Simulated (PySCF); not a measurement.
```xyz
14
charge 0, multiplicity 1
C     1.2311   -0.6181   -0.0480
C     0.3473    0.6678    0.0386
O    -0.9122    0.5017   -0.5193
Si   -1.7526   -0.8854   -0.3062
O    -0.6524   -2.0889    0.0513
C     0.5664   -1.7301    0.7027
H     1.3934   -0.7574   -1.1037
H     2.1920   -0.3060    0.4451
H     0.2818    0.9487    1.0594
H     0.8525    1.5073   -0.4722
H    -2.6669   -0.7054    0.8375
H    -2.4593   -1.4883   -1.3595
H     1.1808   -2.6093    0.6831
H     0.3697   -1.4448    1.7646
```

Geometry: a frame of a GFN2-xTB molecular-dynamics simulation, not a minimum.

Describe the molecule in this file.

Formula C₃H₈O₂Si. Its SMILES string is `C1CO[SiH2]OC1`. Independent rings (smallest set): 1 of 6 members. Among its groups: Si–H bond, Si–O bond. Coordination: 3 C tetrahedral; 2 O bent; 1 Si tetrahedral.

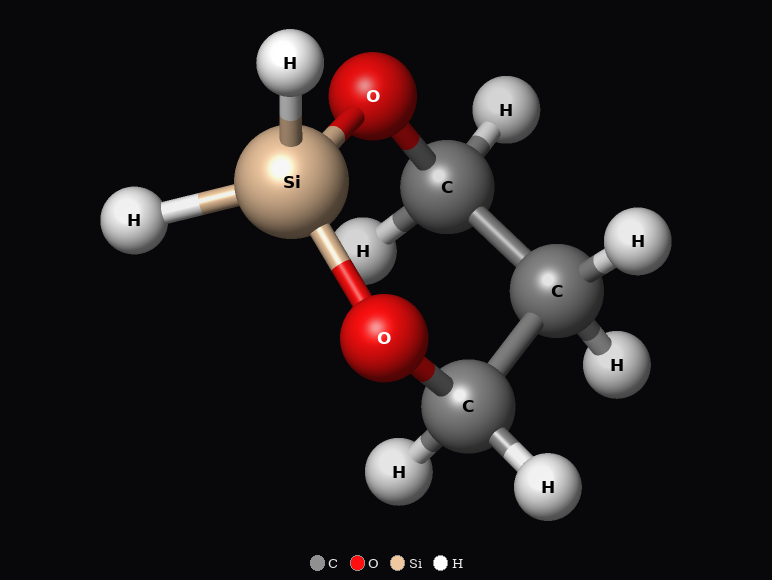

Cost: the PBE0/pcSseg-1 NMR shielding run behind this (14 atoms in its input) took 19 s (wall time) on one thread of Intel Xeon Platinum 8259CL, with a peak memory of 0.74 GiB. The host was shared with other jobs.
